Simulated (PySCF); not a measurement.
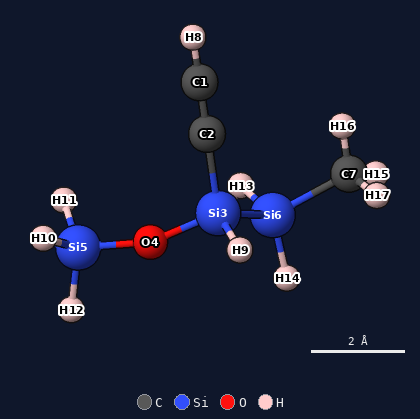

*The structure (ball-and-stick view, seen at a tilt; atoms are numbered from 1 in the order of the input).*

Bond lengths as drawn: C–C 1.20 Å, C–H 1.05 to 1.09 Å, C–Si 1.86 to 1.90 Å, H–Si 1.46 to 1.48 Å, O–Si 1.61 to 1.63 Å and Si–Si 2.31 Å.

## NMR shielding calculation of C₃H₁₀OSi₃

- system: C₃H₁₀OSi₃
- method: GIAO LDA/ANO-RCC-VDZP NMR shielding, non-relativistic, gas phase (PySCF 2.14.0)

The geometry comes from this level: GFN2-xTB. It belongs to a series of runs on one base structure; here: LDA/ANO-RCC-VDZP; grid level 4; aux def2-qzvpp-jkfit. Figures and captions count atoms from 1; the log counts them from 0 in places.

**The input**
```
{"job": {"kind": "nmr", "xc": "LDA", "basis": "ANO-RCC-VDZP", "pop": false, "scf": {"aux": "def2-qzvpp-jkfit"}, "grid": 4}, "charge": 0, "multiplicity": 1}
C      0.300104     3.005959    -0.369687
C      0.068001     1.971865     0.199294
Si    -0.287281     0.348478     1.036723
O     -1.818661    -0.080259     0.673384
Si    -3.224991    -0.215005    -0.105444
Si     1.081602    -1.364041     0.310976
C      2.899671    -0.853146     0.522251
H      0.498202     3.917340    -0.858464
H     -0.359387     0.657497     2.473744
H     -4.027776     0.961656     0.219846
H     -2.942796    -0.290947    -1.538334
H     -3.806062    -1.453420     0.407352
H      0.887800    -1.738391    -1.102275
H      0.889864    -2.614804     1.070495
H      3.569810    -1.639929     0.190959
H      3.130138     0.039169    -0.052692
H      3.134765    -0.639990     1.561424
```

The first line tells a small driver script what to run in PySCF; the rest is the geometry in Å.

Command:
```bash
OMP_NUM_THREADS=1 python <driver script> task.json out
```

**Log**
```
final grid: 357920 points
cycle   1  E = -1058.3085045504  dE =  5.758e-01  |g| = 1.040e+00  |ddm| = 5.456e+00
cycle   2  E = -1057.3309879696  dE =  9.775e-01  |g| = 2.349e+00  |ddm| = 3.037e+00
cycle   3  E = -1058.5082038550  dE = -1.177e+00  |g| = 3.754e-01  |ddm| = 2.546e+00
cycle   4  E = -1058.5376451071  dE = -2.944e-02  |g| = 1.618e-01  |ddm| = 5.262e-01
cycle   5  E = -1058.5392494728  dE = -1.604e-03  |g| = 1.503e-01  |ddm| = 2.638e-01
cycle   6  E = -1058.5449844319  dE = -5.735e-03  |g| = 2.190e-02  |ddm| = 1.442e-01
cycle   7  E = -1058.5451254365  dE = -1.410e-04  |g| = 5.792e-03  |ddm| = 2.891e-02
cycle   8  E = -1058.5451344083  dE = -8.972e-06  |g| = 1.528e-03  |ddm| = 7.654e-03
cycle   9  E = -1058.5451351474  dE = -7.392e-07  |g| = 3.811e-04  |ddm| = 2.306e-03
cycle  10  E = -1058.5451351943  dE = -4.689e-08  |g| = 7.267e-05  |ddm| = 5.914e-04
cycle  11  E = -1058.5451351958  dE = -1.487e-09  |g| = 3.708e-05  |ddm| = 1.445e-04
cycle  12  E = -1058.5451351962  dE = -4.206e-10  |g| = 6.120e-06  |ddm| = 4.866e-05
converged SCF energy = -1058.5451351962

GIAO shielding tensors (ppm)
atom      isotropic    diamagn.    paramagn.     s11        s22        s33       span
  0 C       89.024     263.254    -174.231     14.876     21.025    231.171    216.294
  1 C       97.529     255.535    -158.006     -1.149      9.771    283.964    285.113
  2 Si     413.691     895.849    -482.158    356.048    405.601    479.425    123.377
  3 O      300.261     369.559     -69.298    234.018    312.050    354.714    120.696
  4 Si     438.462     892.469    -454.007    391.821    394.987    528.577    136.756
  5 Si     464.741     893.349    -428.608    434.620    441.978    517.625     83.005
  6 C      199.693     236.591     -36.898    196.137    199.618    203.324      7.187
  7 H       28.145      33.460      -5.315     23.120     23.390     37.925     14.805
  8 H       24.966      29.480      -4.513     22.035     23.862     29.003      6.968
  9 H       25.519      28.992      -3.473     22.046     23.964     30.547      8.502
 10 H       25.509      31.749      -6.240     22.070     24.309     30.148      8.078
 11 H       25.631      29.533      -3.903     22.090     24.135     30.667      8.577
 12 H       26.928      32.803      -5.875     24.022     25.534     31.226      7.204
 13 H       26.929      30.078      -3.149     23.778     25.446     31.564      7.786
 14 H       31.093      26.453       4.640     26.274     27.955     39.052     12.777
 15 H       31.309      29.403       1.906     26.458     29.566     37.903     11.445
 16 H       31.458      27.576       3.882     27.044     28.863     38.468     11.425
```

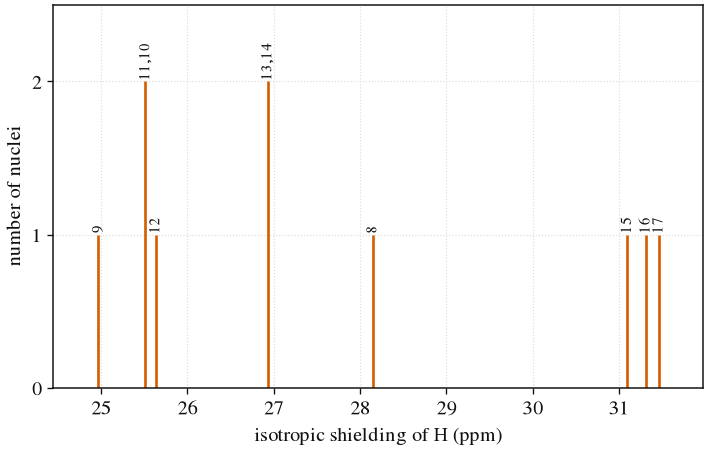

*Isotropic shieldings of the hydrogen nuclei in this fixed geometry, labelled by atom number; shielding grows to the right, so chemical shift grows to the left.*

The least shielded is H9 (25.0 ppm), the most shielded H17 (31.5 ppm).

**Key numbers**

| quantity | value |
| --- | --- |
| outcome | converged |
| total energy | −1058.545135 hartree |
| HOMO | −6.50 eV |
| LUMO | −1.86 eV |
| dipole moment | 1.19 D |
| isotropic shielding, C | 89.0 to 199.7 ppm |
| isotropic shielding, Si | 413.7 to 464.7 ppm |
| isotropic shielding, O | 300.3 ppm |
| isotropic shielding, H | 25.0 to 31.5 ppm |
| hardware | 1 CPU thread, shared host |
| wall time | 2.3 min |
| peak memory | 0.68 GiB |

**Notes**

Settings chosen away from the usual ones: LDA/ANO-RCC-VDZP; grid level 4; aux def2-qzvpp-jkfit.

Hardware used: one thread of Arm Neoverse N1. The machine was shared with other jobs.
